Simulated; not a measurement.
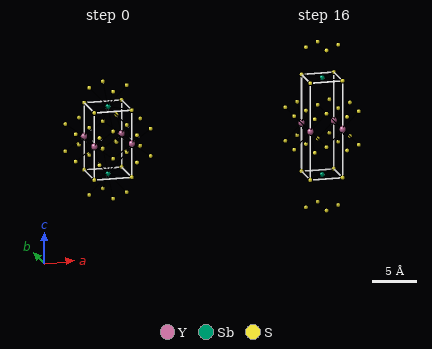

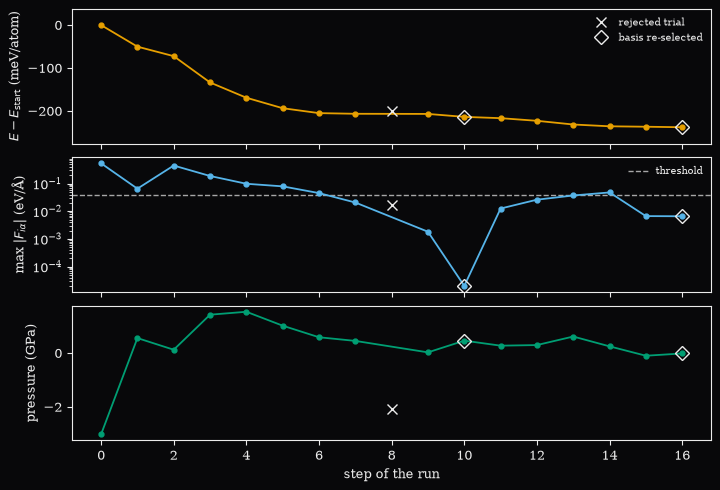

First and last geometry of a relaxation of a crystal of YSbS₅ (a generated structure, set up in P4/mmm) (coarse preliminary run), with the history of the run. Style: ball-and-stick. Shown: the cell of the calculation, from a free direction.

Computed with DFT PBE, scalar-relativistic, plane waves, PAW.

The input:
```yaml
crystal:
  lattice:
    - [4.45566924, 0.0, 0.0]
    - [0.0, 4.45566924, 0.0]
    - [0.0, 0.0, 8.00287527]
  atoms:
    - { symbol: "Y", position: [0.0, 0.0, 0.5] }
    - { symbol: Sb, position: [0.5, 0.5, 0.0] }
    - { symbol: S, position: [0.0, 0.0, 0.0] }
    - { symbol: S, position: [0.5, 0.0, 0.70299399] }
    - { symbol: S, position: [0.0, 0.5, 0.70299399] }
    - { symbol: S, position: [0.5, 0.0, 0.29700601] }
    - { symbol: S, position: [0.0, 0.5, 0.29700601] }
basis:
  ecutwfc: 420
kpoints:
  mp_grid: { grid: [4, 4, 2] }
hamiltonian:
  xc: pbe
scf:
  occupations: { method: gaussian, width: 0.1 }
  lower_state_search: "off"
output:
  forces: true
  stress: true
  eigenvalues: true
relax:
  adjacent_minimum: "off"
  f_tol: 0.04
  max_steps: 70
  cell: { stress_tol: 0.4 }
```

Command:
```bash
dft run input.yaml --threads 1 --pin off --max-ram 2048MiB --backend cpu --events-out ev --progress --plain --runs-dir out
```

Question: Read the history and describe the run.

Answer: It converged. After 13 accepted moves (16 points after the start) the energy has fallen by 238 meV per atom. The largest force component goes from 0.54 to 0.0066 eV/Å. The pressure goes from −3.02 to −0.01 GPa. The line search rejected the trial step at point 8 of the run, counted from 0. The SCF was repeated twice at an unchanged geometry on a basis and grid sized afresh for the cell, which shifted the energy by 6.8 meV per atom at most. The largest moves relative to the cell, 0.34 Å, are those of S4, S5, S6 and S7. S6 goes along +c. Sb and Y stay in place. Cell: a = b 4.456 → 3.838 Å (−13.9 %), c 8.003 → 11.542 Å (+44.2 %). Volume +7.0 %. Near-neighbour distances that change, for instance: Sb2–S4 3.258 → 4.231 Å, S4–S5 3.151 → 2.714 Å, Sb2–S3 3.151 → 2.714 Å, Y1–S4 2.757 → 2.772 Å. Among the angles between lasting bonds that change: Y1–S4–Y1 107.8° → 87.6°. The space group stays P4/mmm (No. 123). The run took 88 s on 1 thread of Intel(R) Xeon(R) Platinum 8259CL CPU @ 2.50GHz (Skylake/Cascade Lake), with other jobs on the host, peak memory 0.51 GiB.

```
step  E − E(0), meV/atom  largest force component, eV/Å  pressure, GPa  volume, Å³/atom                      note
   0                0.00                         0.5392          -3.02           22.697                          
   1              -50.15                         0.0652           0.56           20.834                          
   2              -72.30                         0.4485           0.13           20.729                          
   3             -133.55                         0.1879           1.43           20.227                          
   4             -169.04                         0.0984           1.54           20.223                          
   5             -193.43                         0.0793           1.02           20.629                          
   6             -204.89                         0.0452           0.59           21.238                          
   7             -206.41                         0.0207           0.45           21.443                          
   8             -200.44                         0.0167          -2.09           22.540                  rejected
   9             -206.76                         0.0018           0.03           21.602                          
  10             -213.61                         0.0000           0.46           21.602  same geometry, new basis
  11             -216.62                         0.0125           0.28           21.939                          
  12             -222.75                         0.0261           0.30           22.366                          
  13             -231.38                         0.0371           0.62           22.933                          
  14             -235.53                         0.0478           0.25           23.648                          
  15             -236.54                         0.0067          -0.10           24.284                          
  16             -237.73                         0.0066          -0.01           24.284  same geometry, new basis
```

Limits of the set-up: the k-point mesh may be coarse for a cell with partly filled bands.
